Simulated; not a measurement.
# Run report: Ru, single-point calculation

- system: Ru (Im-3m, 1 atom in the cell)
- method: DFT, PBE, plane waves, PAW

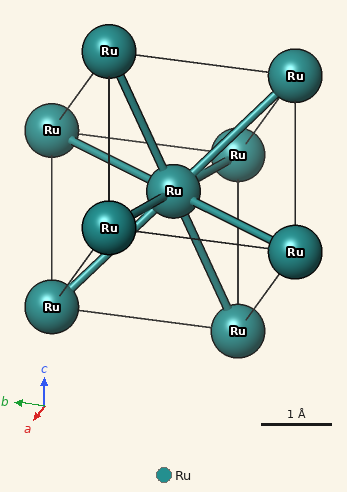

Figure 1. The structure as given in the input (ball-and-stick view of the cell 2 times as large as that of the calculation, set on its symmetry axes, seen at an oblique angle). Near neighbours in the crystal (not all of them lie inside the picture): Ru has 8 Ru at 2.41 Å.

The input:
```yaml
crystal:
  lattice:
    - [-1.3935242704, 1.3935242704, 1.3935242704]
    - [1.3935242704, -1.3935242704, 1.3935242704]
    - [1.3935242704, 1.3935242704, -1.3935242704]
  atoms:
    - { symbol: Ru, position: [0.0, 0.0, 0.0], spin: 2.0 }
kpoints:
  mp_grid: { grid: [18, 18, 18] }
  band_path:
    path:
      - [0.0, 0.0, 0.0]
      - [0.5, -0.5, 0.5]
      - [0.0, 0.0, 0.5]
      - [0.0, 0.0, 0.0]
      - [0.25, 0.25, 0.25]
      - [0.5, -0.5, 0.5]
      - [0.25, 0.25, 0.25]
      - [0.0, 0.0, 0.5]
    npoints: 8
scf:
  occupations: { method: fermi_dirac, width: 0.08 }
  max_iter: 80
hamiltonian:
  xc: pbe
  pseudopotentials: { kind: paw }
output:
  forces: true
  stress: true
  eigenvalues: true
  populations: true
```

Command:
```bash
dft run input.yaml --threads 1 --pin off --max-ram 2048MiB --backend cpu --events-out ev --progress --plain --runs-dir out
```

What the program printed:
```
Error: inconsistent input (magnetization.spin_polarized): false but per-atom `spin:`, `per_species`, `initial_magnetization`, `magnetic_field`, or `spin_locking` is set
```

Outcome:

| quantity | value |
| --- | --- |
| outcome | refused by the program |
| space group (tolerance 0.01 Å) | Im-3m (229) |
| hardware | 1 thread of Intel Xeon @ 2.90GHz (Ice Lake), 64 GiB of memory available, shared host |

Diagnosis:

The input was spoiled on purpose: a moment without spin polarisation (`magnetization` and `crystal.atoms[0].spin`). The program refused the input: “inconsistent input (magnetization.spin_polarized): false but per-atom `spin:`, `per_species`, `initial_magnetization`, `magnetic_field`, or `spin_locking` is set”

The run behind this lasted 0.03 s of wall time on one thread of Intel Xeon Platinum 8375C (Ice Lake). The machine was shared, and the program was a development build.
